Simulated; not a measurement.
## Electronic structure of CH3AlBrCl in real space

Input

```
crystal:
  periodic: [false, false, false]
  atoms:
    - {symbol: C, position_ang: [1.412192, -0.619978, -0.415127]}
    - {symbol: Al, position_ang: [-0.490639, -0.495292, -0.842210]}
    - {symbol: Br, position_ang: [1.006121, -2.560072, -0.094687]}
    - {symbol: Cl, position_ang: [-1.781550, 0.135909, 0.701625]}
    - {symbol: H, position_ang: [2.181383, -0.601857, -1.197040]}
    - {symbol: H, position_ang: [1.800574, -0.235073, 0.535740]}
    - {symbol: H, position_ang: [-1.056400, -0.751237, -2.287731]}
basis:
  gaussian:
    orbitals: def2-TZVPD
output: {forces: true, orbitals: {seedname: orbitals}}
total_charge: 0
hamiltonian:
  xc: pbe0
```

Run with:

```sh
dft run input.yaml --threads 2 --pin off --max-ram 4350MiB --events-out events.jsonl --progress --plain --runs-dir runs
```

Geometry: PBE0-D3(BJ)/def2-SVP.

All numbers below come from an electronic-structure code, isolated molecule in a Gaussian basis; Kohn-Sham density functional theory, functional PBE0.

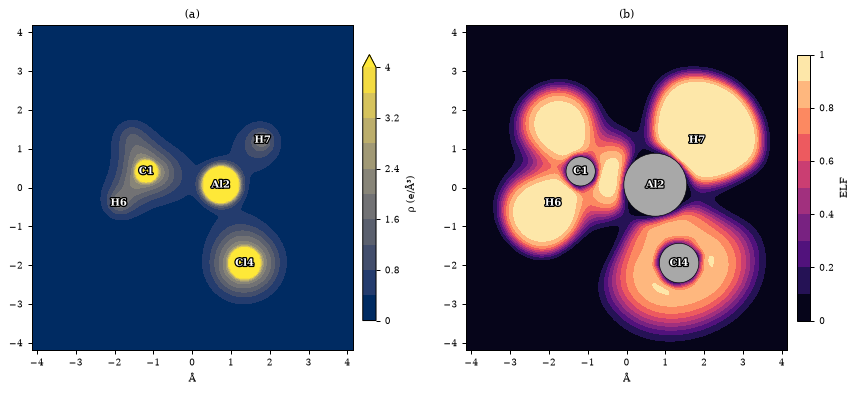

Figure 1. (a) electron density; (b) electron localisation function on the plane of atoms C1, Al2 and Cl4. Grey discs cover the atomic cores in the ELF map.

### Interpret the plot.

- Atoms in the plane: C, Al, Cl and H.
- C–Al (1.95 Å): ρ is about 0.72 e/Å³ halfway; the ELF peaks at about 0.95 in the valence shell of C, 0.7 Å from its nucleus, and is about 0.85 at the midpoint.
- Al–Cl (2.11 Å): the density is about 0.72 e/Å³ at the midpoint; the ELF peaks at about 0.85 in the valence shell of Cl, 0.9 Å from its nucleus, and is about 0.80 at the midpoint.
- C–H (1.10 Å): ρ is about 2 e/Å³ halfway; the ELF climbs to about 1 towards the hydrogen, as it does in any bond to H (an ordinary covalent bond to hydrogen).
- Al–H (1.57 Å): ρ at the midpoint is about 0.57 e/Å³; the ELF climbs to about 1 towards the hydrogen.
- The ELF also peaks beside Cl4, away from the bonds: lone-pair regions.

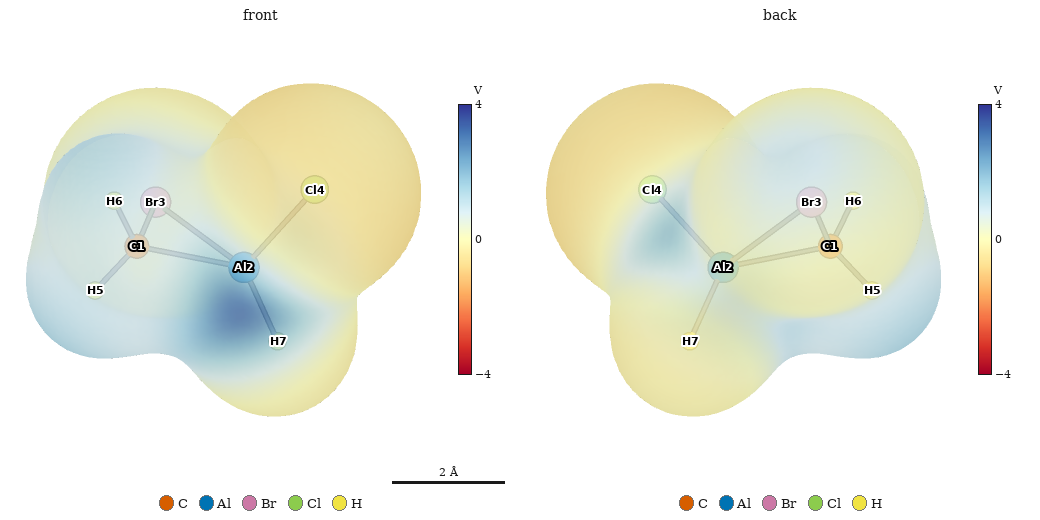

Figure 2. The molecular electrostatic potential painted on the density surface at 0.002 e/bohr³, seen from the front and from behind; the colour scale runs from red (negative) to blue (positive).

### Where is the surface potential most negative and most positive?

The most negative region (about −0.6 V) lies over Cl4, the most positive (about +3.0 V) over Al2.

### What dipole moment does the calculation give?

Its dipole moment is 2.40 D.

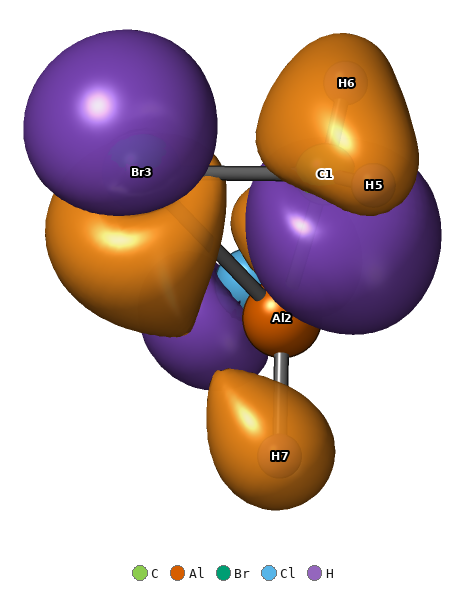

Figure 3. The HOMO at ±0.1 Å⁻³ᐟ² (orange and purple are the two phases), seen at an oblique angle.

### Describe this orbital and give its energy.

It lies mainly on Br3 (about 35 %), C1 (about 30 %), Al2 (about 15 %) and Cl4 (about 10 %). Its energy is −8.15 eV.

The run behind this (7 atoms in its input) took 23 s of wall time on 2 threads of AMD EPYC (Zen 3). The host was shared, so the time is rough. The program was a development build.
